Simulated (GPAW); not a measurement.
## BN in line between two Ru chains: transmission at several levels

Aim: T(E), conductance and thermopower of BN in line between two Ru chains, and what cheaper settings cost in accuracy.

Program: GPAW 26.7.0. Level of theory: GPAW LCAO, PAW setups; Landauer transmission from Green's functions with principal layers (ASE), zero bias. Results are calculated unless marked as measured.

## 1. Set-up

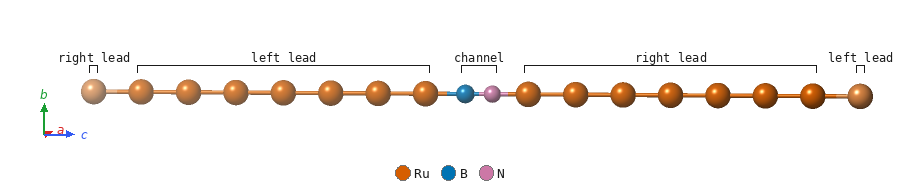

The cell as given, from the side, with the c axis across the page (ruthenium orange, boron blue, nitrogen pink). Some periodic images of atoms are drawn too.

The cell holds 16 atoms: 14 Ru, 1 B and 1 N. Cell: a = 9.000 Å, b = 9.000 Å, c = 34.125 Å, α = 90.0°, β = 90.0°, γ = 90.0°. Regions: left lead, 7 atoms (7 Ru); channel, 2 atoms (1 B and 1 N); right lead, 7 atoms (7 Ru). Vacuum lies along a and b. The structure is stacked along c, and the current runs across the ab planes.

As a file:

```cif
data_structure
_symmetry_space_group_name_H-M 'P 1'
_symmetry_Int_Tables_number 1
_cell_length_a 9.0000
_cell_length_b 9.0000
_cell_length_c 34.1250
_cell_angle_alpha 90.000
_cell_angle_beta 90.000
_cell_angle_gamma 90.000
_cell_volume 2764.13
loop_
_atom_site_label
_atom_site_type_symbol
_atom_site_fract_x
_atom_site_fract_y
_atom_site_fract_z
_atom_site_occupancy
Ru1 Ru 0.50000 0.50000 0.03297 1
Ru2 Ru 0.50000 0.50000 0.09890 1
Ru3 Ru 0.50000 0.50000 0.16484 1
Ru4 Ru 0.50000 0.50000 0.23077 1
Ru5 Ru 0.50000 0.50000 0.29670 1
Ru6 Ru 0.50000 0.50000 0.36264 1
Ru7 Ru 0.50000 0.50000 0.42857 1
B8 B 0.50000 0.50000 0.48383 1
N9 N 0.50000 0.50000 0.52134 1
Ru10 Ru 0.50000 0.50000 0.57143 1
Ru11 Ru 0.50000 0.50000 0.63736 1
Ru12 Ru 0.50000 0.50000 0.70330 1
Ru13 Ru 0.50000 0.50000 0.76923 1
Ru14 Ru 0.50000 0.50000 0.83516 1
Ru15 Ru 0.50000 0.50000 0.90110 1
Ru16 Ru 0.50000 0.50000 0.96703 1
```

## 2. Double-zeta polarised basis

The script solves lead and junction separately, takes H and S in the orbital basis, and joins semi-infinite leads through their self-energies; the dzp basis is the working standard.

Contents of run.py:

```python
import json
import numpy as np
from ase import Atoms
from ase.transport.calculators import TransportCalculator
from gpaw import GPAW, FermiDirac
from gpaw.lcao.tools import get_lcao_hamiltonian
from scipy.linalg import eigh

# The junction with lead layers at both ends, along the third cell vector
device = Atoms(
    ['Ru', 'Ru', 'Ru', 'Ru', 'Ru', 'Ru', 'Ru', 'B', 'N', 'Ru', 'Ru', 'Ru', 'Ru', 'Ru', 'Ru', 'Ru'],
    positions=[
        [4.50000, 4.50000, 1.12500],
        [4.50000, 4.50000, 3.37500],
        [4.50000, 4.50000, 5.62500],
        [4.50000, 4.50000, 7.87500],
        [4.50000, 4.50000, 10.12500],
        [4.50000, 4.50000, 12.37500],
        [4.50000, 4.50000, 14.62500],
        [4.50000, 4.50000, 16.51060],
        [4.50000, 4.50000, 17.79060],
        [4.50000, 4.50000, 19.50000],
        [4.50000, 4.50000, 21.75000],
        [4.50000, 4.50000, 24.00000],
        [4.50000, 4.50000, 26.25000],
        [4.50000, 4.50000, 28.50000],
        [4.50000, 4.50000, 30.75000],
        [4.50000, 4.50000, 33.00000]],
    cell=[[9.0, 0.0, 0.0], [0.0, 9.0, 0.0], [0.0, 0.0, 34.125]],
    pbc=True)

# One principal layer of the lead: the first 5 atoms of the device
lead = Atoms(
    ['Ru', 'Ru', 'Ru', 'Ru', 'Ru'],
    positions=[
        [4.50000, 4.50000, 1.12500],
        [4.50000, 4.50000, 3.37500],
        [4.50000, 4.50000, 5.62500],
        [4.50000, 4.50000, 7.87500],
        [4.50000, 4.50000, 10.12500]],
    cell=[[9.0, 0.0, 0.0], [0.0, 9.0, 0.0], [0.0, 0.0, 11.25]],
    pbc=True)

settings = dict(mode='lcao', basis='dzp', xc='PBE', h=0.18,
                occupations=FermiDirac(0.1), maxiter=250,
                mixer=dict(beta=0.1, nmaxold=8, weight=100.0),
                convergence=dict(density=0.0001))
energies = np.arange(-3, 3 + 1e-9, 0.075)
eta = 0.0001
n1, n2 = 1, 1
# k and -k transmit alike, so half of the mesh across the current serves
mesh = [(i, j) for i in range(n1) for j in range(n2) if (i, j) <= (-i % n1, -j % n2)]
weights = np.array([1 if (i, j) == (-i % n1, -j % n2) else 2 for i, j in mesh]) / (n1 * n2)


def ground_state(atoms, size, txt):
    atoms.calc = GPAW(kpts={'size': size, 'gamma': True}, symmetry={'tolerance': 1e-3}, txt=txt, **settings)
    atoms.get_potential_energy()
    return atoms.calc.get_fermi_level()


def blocks(atoms, fermi, points, nz, cells):
    """H - E_F S and S between cell 0 and the cells above it, at each point across the current."""
    kz = np.arange(nz) / nz
    calc = atoms.calc.fixed_density(kpts=[(*k, z) for k in points for z in kz], symmetry='off', txt=None)
    H, S = get_lcao_hamiltonian(calc)
    H = (H - fermi * S).reshape(len(H), len(points), nz, *S.shape[1:])
    S = S.reshape(H.shape[1:])
    phases = [np.exp(-2j * np.pi * kz * R) / nz for R in cells]
    return [(np.einsum('skzij,z->ksij', H, p), np.einsum('kzij,z->kij', S, p)) for p in phases]


def pair(a, b):
    return np.block([[a, b], [b.T.conj(), a]])


def count_channels(h, s, cells, nk=240):
    """Half the number of times that the lead's bands cross each energy, unfolded to its shortest repeat."""
    b = len(h) // cells
    bands = []
    for k in (np.arange(nk + 1) + 0.5) / nk:
        hk, sk = h[:b, :b].copy(), s[:b, :b].copy()
        for R in range(1, cells):
            phase, block = np.exp(2j * np.pi * k * R), slice(R * b, (R + 1) * b)
            hk += h[:b, block] * phase + (h[:b, block] * phase).T.conj()
            sk += s[:b, block] * phase + (s[:b, block] * phase).T.conj()
        bands.append(eigh(hk, sk, eigvals_only=True))
    below = np.array(bands)[:, :, None] < energies
    return (below[1:] != below[:-1]).sum((0, 1)) / 2


fermi_lead = ground_state(lead, (1, 1, 10), 'lead.txt')
fermi_device = ground_state(device, (1, 1, 3), 'device.txt')
T, channels, eigen, tail, misfit, shifts = [], [], [], 0.0, 0.0, []
for first in range(0, len(mesh), 434):
    points = [(i / n1, j / n2) for i, j in mesh[first:first + 434]]
    (H0k, S0k), (H1k, S1k), (H2k, _) = blocks(lead, fermi_lead, points, 5, range(3))
    [(Hk, Sk)] = blocks(device, fermi_device, points, 2, [0])
    tail = max(tail, abs(H2k).max())
    for H0, S0, H1, S1, H, S in zip(H0k, S0k, H1k, S1k, Hk, Sk):
        n = len(S0)
        # Shift the lead onto the potential of the device's first layer
        shift = ((H[:, 0, 0] - H0[:, 0, 0]) / S0[0, 0]).real.mean()
        shifts.append(shift)
        misfit = max(misfit, abs(H[:, :n, :n] - H0 - shift * S0).max())
        Tk, Ck, Ek = [], [], []
        for s in range(len(H)):
            t = s % len(H0)  # a lead without moments serves both spins
            h1, s1 = pair(H0[t] + shift * S0, H1[t] + shift * S1), pair(S0, S1)
            leads = dict(h1=h1, s1=s1, energies=energies, eta=eta, eta1=eta, eta2=eta)
            calc = TransportCalculator(h=H[s], s=S, eigenchannels=3, **leads)
            Tk.append(calc.get_transmission())
            Ek.append(np.sort(calc.eigenchannels_ne, axis=0)[::-1])
            Ck.append(count_channels(h1, s1, 10))
        T.append(Tk)
        channels.append(Ck)
        eigen.append(Ek)
T, channels = np.array(T), np.array(channels)
mean, open_channels = np.einsum('kse,k->se', T, weights), np.einsum('kse,k->se', channels, weights)

print(f'basis functions: device {len(S)}, principal layer {n}')
print(f'Fermi level: lead {fermi_lead:.4f} eV, device {fermi_device:.4f} eV; lead shifted by {np.mean(shifts):.4f} eV')
print(f'largest coupling past the next layer {tail:.2e} eV, largest misfit of the first layer {misfit:.3f} eV')
print('  E-E_F (eV)   ' + 'T (one spin)  channels')
for e, t, c in zip(energies, mean.T, open_channels.T):
    print(f'{e:10.3f}  ', *[f'{x:11.4e}' for x in t], *[f'{x:9.4f}' for x in c])

kT = 8.617333e-5 * 300
fine = np.linspace(energies[0], energies[-1], 4001)
both = np.exp(np.interp(fine, energies, np.log(np.maximum(mean.sum(0) * 2 / len(mean), 1e-30))))
fermi = lambda mu: 1 / (1 + np.exp(np.clip((fine - mu) / kT, -200, 200)))
slope = fermi(0) * (1 - fermi(0)) / kT
G = np.trapezoid(both * slope, fine) / 2
seebeck = -np.trapezoid(both * slope * fine, fine) / (2 * G * 300) * 1e6
print(f'conductance at 300 K: {G:.5g} G0 a cell; thermopower {seebeck:.4g} uV/K')
bias = [0.1, 0.2, 0.5, 1.0, 1.5, 2.0]
current = [38.74 * np.trapezoid(both * (fermi(V / 2) - fermi(-V / 2)), fine) for V in bias]
for V, I in zip(bias, current):
    print(f'current from the zero-bias T(E) at {V} V: {I:.5g} uA')
zero = abs(energies).argmin()
json.dump(dict(energies=energies.tolist(), T=mean.tolist(), channels=open_channels.tolist(), G=G, seebeck=seebeck,
               bias=bias, current=current, tail=tail, misfit=misfit, shift=np.mean(shifts), n_device=len(S), n_lead=n,
               fermi=[fermi_lead, fermi_device], energy=device.get_potential_energy(),
               moments=device.get_magnetic_moments().tolist(), mesh=mesh, weights=weights.tolist(),
               T_k=T[:, :, zero].tolist(), eigen=np.array(eigen[0]).tolist()), open('result.json', 'w'))
```

Started as:

```console
$ OMP_NUM_THREADS=1 OPENBLAS_NUM_THREADS=1 python run.py
```

The program printed:

```text
basis functions: device 432, principal layer 145
Fermi level: lead -3.4327 eV, device -3.5130 eV; lead shifted by 0.0024 eV
largest coupling past the next layer 2.00e-05 eV, largest misfit of the first layer 0.083 eV
  E-E_F (eV)   T (one spin)  [channel counts left out]
    -3.000    6.1073e-01
    -2.925    6.4534e-01
    -2.850    6.8163e-01
    -2.775    7.1905e-01
    -2.700    7.5607e-01
    -2.625    7.9196e-01
    -2.550    8.2486e-01
    -2.475    8.5504e-01
    -2.400    8.7935e-01
    -2.325    9.0010e-01
    -2.250    9.1730e-01
    -2.175    9.3194e-01
    -2.100    9.4530e-01
    -2.025    9.5878e-01
    -1.950    9.7372e-01
    -1.875    9.9122e-01
[...]
2.475    5.0153e-02
     2.550    4.9327e-02
     2.625    1.0877e+00
     2.700    1.2001e+00
     2.775    1.1905e+00
     2.850    1.1629e+00
     2.925    1.1303e+00
     3.000    1.0963e+00
conductance at 300 K: 1.6546 G0 a cell; thermopower -0.8192 uV/K
current from the zero-bias T(E) at 0.1 V: 12.817 uA
current from the zero-bias T(E) at 0.2 V: 25.616 uA
current from the zero-bias T(E) at 0.5 V: 63.74 uA
current from the zero-bias T(E) at 1.0 V: 125.63 uA
current from the zero-bias T(E) at 1.5 V: 184.92 uA
current from the zero-bias T(E) at 2.0 V: 241.67 uA
```

Elapsed: 11 min, on 1 thread of Arm Neoverse N1, shared host; peak memory 2 GiB.

Numbers from this step:

```yaml
conductance: 1.655 G₀
largest_coupling_past_the_next_principal_layer: 2.00e-5 eV
largest_misfit_of_the_first_principal_layer: 0.08333 eV
shift_that_aligns_the_lead: 0.002438 eV
basis_functions_of_the_junction: 432
basis_functions_of_a_principal_layer: 145
transmission_at_the_fermi_level_one_spin: 1.656
```

One spin. Transmission, zone mean against energy, zero at the Fermi level:

| energy (eV) | transmission, zone mean |
| --- | --- |
| -3.000 | 0.611 |
| -2.475 | 0.855 |
| -2.025 | 0.959 |
| -1.500 | 1.13 |
| -0.975 | 1.34 |
| -0.525 | 1.48 |
| 0.000 | 1.66 |
| 0.225 | 1.67 |
| 0.525 | 1.63 |
| 0.975 | 1.54 |
| 1.500 | 1.43 |
| 2.025 | 0.944 |
| 2.475 | 0.0502 |
| 2.700 | 1.20 |
| 3.000 | 1.10 |

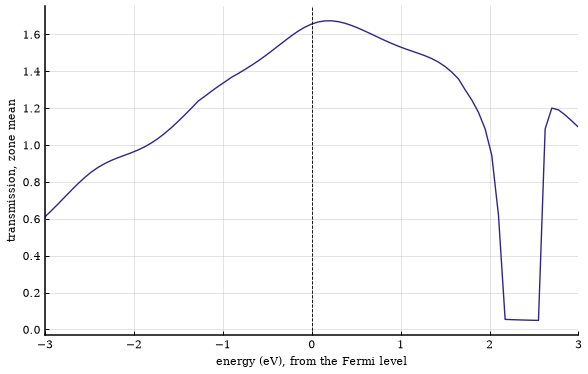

Transmission, zone mean, plotted against energy.

Not self-consistent under bias; the bias window is split evenly. Table of current through one cell, from the zero-bias transmission by bias:

| bias (V) | current through one cell, from the zero-bias transmission (μA) |
| --- | --- |
| 0.100 | 12.8 |
| 0.200 | 25.6 |
| 0.500 | 63.7 |
| 1.000 | 126 |
| 1.500 | 185 |
| 2.000 | 242 |

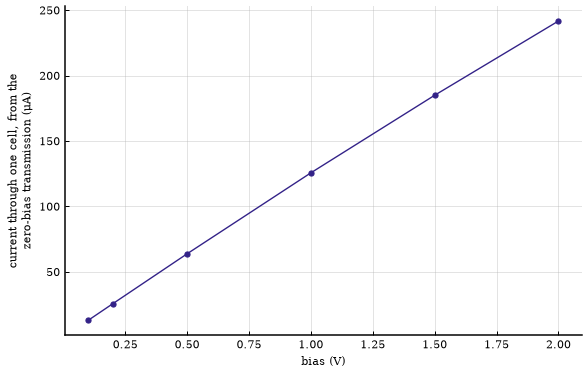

Current through one cell, from the zero-bias transmission against bias.

The transmission of the three most open eigenchannels by energy, zero at the Fermi level:

| energy (eV) | channel 1 | channel 2 | channel 3 |
| --- | --- | --- | --- |
| -3.000 | 0.261 | 0.261 | 0.0894 |
| -2.475 | 0.380 | 0.380 | 0.0958 |
| -2.025 | 0.426 | 0.426 | 0.106 |
| -1.500 | 0.504 | 0.504 | 0.120 |
| -0.975 | 0.607 | 0.607 | 0.128 |
| -0.525 | 0.677 | 0.677 | 0.128 |
| 0.000 | 0.754 | 0.754 | 0.148 |
| 0.525 | 0.741 | 0.741 | 0.150 |
| 0.975 | 0.700 | 0.700 | 0.134 |
| 1.500 | 0.660 | 0.660 | 0.104 |
| 2.025 | 0.443 | 0.443 | 0.0586 |
| 2.475 | 0.0502 | 1.8e-7 | 6.4e-9 |
| 3.000 | 0.525 | 0.525 | 0.0458 |

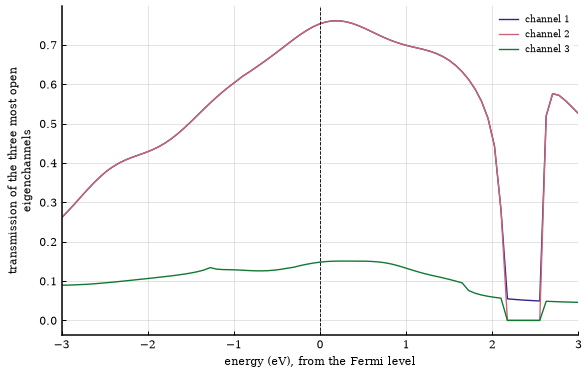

Transmission of the three most open eigenchannels, plotted against energy.

Couplings past the next layer reach 2.0e-5 eV, small enough to drop; the matrix elements of the cell's first layer differ from the bulk lead's by up to 0.083 eV. That layer keeps its own values in the calculation, and only beyond it is the lead taken as perfect. The Fermi levels of lead and junction count from different zeros of potential, one for each periodic cell; with both set to zero, the small remaining shift is what aligns them. By hand: G = 1.655 × 77.48 μS = 128 μS, a resistance of 7.80 kΩ; at 0.1 V a linear junction would pass 12.8 μA, and the integral over the bias window gives 12.8 μA.

## 3. Single-zeta polarised basis

One radial function a shell plus polarisation makes the matrices smaller; the question is what that costs.

Changes to run.py since step 2:

```diff
@@ -43,3 +43,3 @@
 
-settings = dict(mode='lcao', basis='dzp', xc='PBE', h=0.18,
+settings = dict(mode='lcao', basis='szp(dzp)', xc='PBE', h=0.18,
                 occupations=FermiDirac(0.1), maxiter=250,
```

The program printed:

```text
basis functions: device 242, principal layer 80
Fermi level: lead -3.4677 eV, device -3.5871 eV; lead shifted by 0.0051 eV
largest coupling past the next layer 2.01e-05 eV, largest misfit of the first layer 0.092 eV
  E-E_F (eV)   T (one spin)  [channel counts left out]
    -3.000    6.1902e-01
    -2.925    6.5886e-01
    -2.850    6.9993e-01
    -2.775    7.4088e-01
    -2.700    7.8023e-01
    -2.625    8.1638e-01
    -2.550    8.4838e-01
    -2.475    8.7574e-01
    -2.400    8.9839e-01
    -2.325    9.1687e-01
    -2.250    9.3207e-01
    -2.175    9.4525e-01
    -2.100    9.5780e-01
    -2.025    9.7114e-01
    -1.950    9.8648e-01
    -1.875    1.0047e+00
[...]
2.475    4.6196e-02
     2.550    4.5533e-02
     2.625    4.4961e-02
     2.700    4.4468e-02
     2.775    9.9799e-01
     2.850    1.0462e+00
     2.925    1.0363e+00
     3.000    1.0164e+00
conductance at 300 K: 1.6557 G0 a cell; thermopower -0.7723 uV/K
current from the zero-bias T(E) at 0.1 V: 12.825 uA
current from the zero-bias T(E) at 0.2 V: 25.63 uA
current from the zero-bias T(E) at 0.5 V: 63.734 uA
current from the zero-bias T(E) at 1.0 V: 125.39 uA
current from the zero-bias T(E) at 1.5 V: 184.13 uA
current from the zero-bias T(E) at 2.0 V: 240.01 uA
```

Run time: 8.1 min. Hardware: 1 thread; peak memory 1.9 GiB.

Numbers from this step:

```yaml
conductance: 1.656 G₀
largest_coupling_past_the_next_principal_layer: 2.01e-5 eV
largest_misfit_of_the_first_principal_layer: 0.09203 eV
shift_that_aligns_the_lead: 0.005122 eV
basis_functions_of_the_junction: 242
basis_functions_of_a_principal_layer: 80
transmission_at_the_fermi_level_one_spin: 1.657
```

One spin. Table of transmission, zone mean by energy, zero at the Fermi level:

| energy (eV) | transmission, zone mean |
| --- | --- |
| -3.000 | 0.619 |
| -2.475 | 0.876 |
| -2.025 | 0.971 |
| -1.500 | 1.14 |
| -0.975 | 1.34 |
| -0.525 | 1.48 |
| 0.000 | 1.66 |
| 0.150 | 1.67 |
| 0.525 | 1.61 |
| 0.975 | 1.49 |
| 1.500 | 1.32 |
| 2.025 | 0.468 |
| 2.475 | 0.0462 |
| 3.000 | 1.02 |

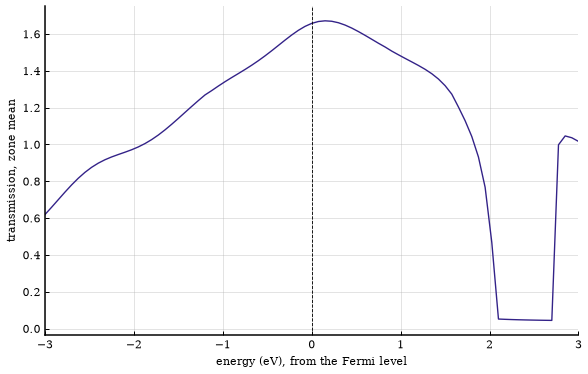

Transmission, zone mean against energy.

Not self-consistent under bias; the bias window is split evenly. Table of current through one cell, from the zero-bias transmission by bias:

| bias (V) | current through one cell, from the zero-bias transmission (μA) |
| --- | --- |
| 0.100 | 12.8 |
| 0.200 | 25.6 |
| 0.500 | 63.7 |
| 1.000 | 125 |
| 1.500 | 184 |
| 2.000 | 240 |

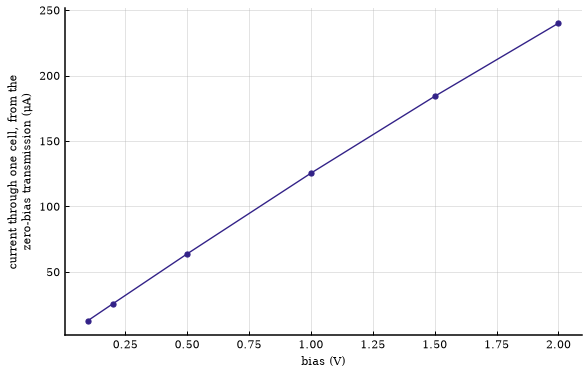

Current through one cell, from the zero-bias transmission against bias.

Table of transmission of the three most open eigenchannels by energy, zero at the Fermi level:

| energy (eV) | channel 1 | channel 2 | channel 3 |
| --- | --- | --- | --- |
| -3.000 | 0.265 | 0.265 | 0.0891 |
| -2.475 | 0.389 | 0.389 | 0.0967 |
| -2.025 | 0.433 | 0.433 | 0.105 |
| -1.500 | 0.514 | 0.514 | 0.114 |
| -0.975 | 0.609 | 0.609 | 0.123 |
| -0.525 | 0.677 | 0.677 | 0.126 |
| 0.000 | 0.755 | 0.755 | 0.147 |
| 0.525 | 0.731 | 0.731 | 0.151 |
| 0.975 | 0.674 | 0.674 | 0.140 |
| 1.500 | 0.606 | 0.606 | 0.108 |
| 2.025 | 0.207 | 0.207 | 0.0538 |
| 2.475 | 0.0462 | 2.4e-8 | 3.9e-10 |
| 3.000 | 0.487 | 0.487 | 0.0430 |

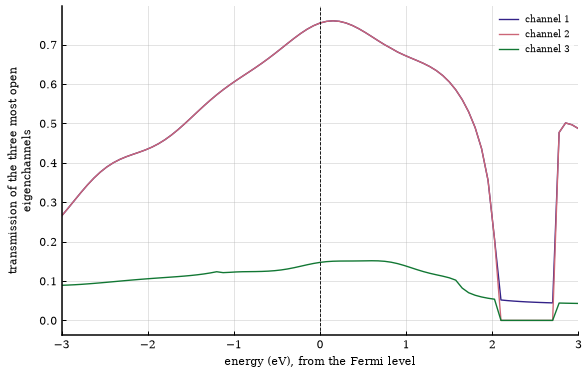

Transmission of the three most open eigenchannels, plotted against energy.

The conductance equals that of the dzp run to 0.2 %.

## 4. Minimal basis

The minimal basis is the cheapest rung: no second zeta and no polarisation.

Changes to run.py since step 3:

```diff
@@ -43,3 +43,3 @@
 
-settings = dict(mode='lcao', basis='szp(dzp)', xc='PBE', h=0.18,
+settings = dict(mode='lcao', basis='sz(dzp)', xc='PBE', h=0.18,
                 occupations=FermiDirac(0.1), maxiter=250,
```

The program printed:

```text
basis functions: device 190, principal layer 65
Fermi level: lead -3.5088 eV, device -3.6327 eV; lead shifted by 0.0041 eV
largest coupling past the next layer 2.00e-05 eV, largest misfit of the first layer 0.080 eV
  E-E_F (eV)   T (one spin)  channels
    -3.000    6.7360e-01    3.0000
    -2.925    7.1451e-01    3.0000
    -2.850    7.5576e-01    3.0000
[...]
2.925    9.8792e-01    3.0000
     3.000    1.0285e+00    3.0000
conductance at 300 K: 1.6768 G0 a cell; thermopower -0.872 uV/K
current from the zero-bias T(E) at 0.1 V: 12.989 uA
current from the zero-bias T(E) at 0.2 V: 25.963 uA
current from the zero-bias T(E) at 0.5 V: 64.633 uA
current from the zero-bias T(E) at 1.0 V: 127.56 uA
current from the zero-bias T(E) at 1.5 V: 187.98 uA
current from the zero-bias T(E) at 2.0 V: 245.73 uA
```

Wall time 5.3 min (1 thread); peak memory 1.8 GiB.

Numbers from this step:

```
conductance                                             : 1.677 G₀
largest coupling past the next principal layer          : 2.00e-5 eV
largest misfit of the first principal layer             : 0.08049 eV
shift that aligns the lead                              : 0.004101 eV
basis functions of the junction                         : 190
basis functions of a principal layer                    : 65
transmission at the Fermi level (one spin)              : 1.678
open channels of the lead at the Fermi level (one spin) : 6
```

One spin. The transmission, zone mean by energy, zero at the Fermi level:

| energy (eV) | transmission, zone mean |
| --- | --- |
| -3.0000 | 0.674 |
| -2.7750 | 0.796 |
| -2.4750 | 0.918 |
| -2.2500 | 0.964 |
| -2.0250 | 0.999 |
| -1.7250 | 1.08 |
| -1.5000 | 1.17 |
| -1.2750 | 1.27 |
| -0.9750 | 1.37 |
| -0.7500 | 1.44 |
| -0.5250 | 1.51 |
| -0.2250 | 1.61 |
| 0.0000 | 1.68 |
| 0.2250 | 1.70 |
| 0.5250 | 1.67 |
| 0.7500 | 1.61 |
| 0.9750 | 1.56 |
| 1.2750 | 1.48 |
| 1.5000 | 1.39 |
| 1.7250 | 1.18 |
| 2.0250 | 0.261 |
| 2.2500 | 0.0566 |
| 2.4750 | 0.0546 |
| 2.7750 | 0.0530 |
| 3.0000 | 1.03 |

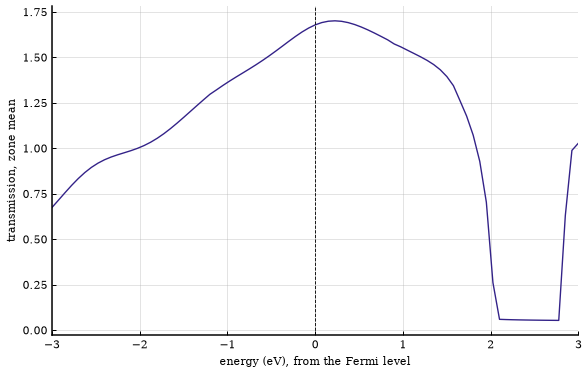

Transmission, zone mean, plotted against energy.

The conductance, 1.68 G₀, lies 1.3 % above that of the dzp run.

[end of part 1 of 2]

[Logs are printed without paths, hosts, clocks, repeated set-up lines and the standing remarks that a program may print on its own settings, such as how far it seeks lower states.]

[Hosts, paths, dates, database ids (printed as entryN), source tags and the programs' standing remarks are cut or masked in the printed files.]
